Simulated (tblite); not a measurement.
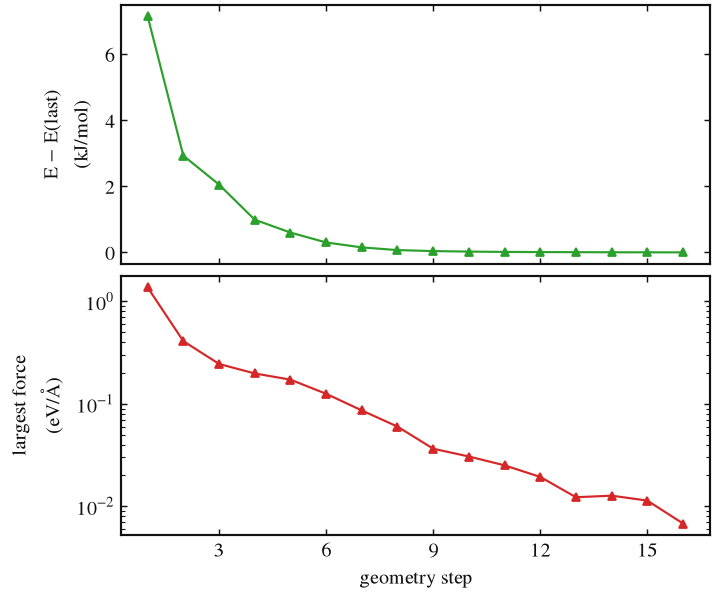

History of a geometry optimisation.

The run: C4H9NO (SMILES [2H]N1CCOCC1), by tblite 0.8.0, GFN2-xTB geometry optimisation, gas phase.

**How did it end, and what did it gain?**

The optimisation met its thresholds at geometry 16, counting the start as the first. The energy fell by about 7.2 kJ/mol from the first step to the last. The largest force goes from about 1.4 eV/Å at the start to 7 × 10⁻³ eV/Å at the end.

**By which step was nine tenths of the energy gained?**

By step 5 of 16.
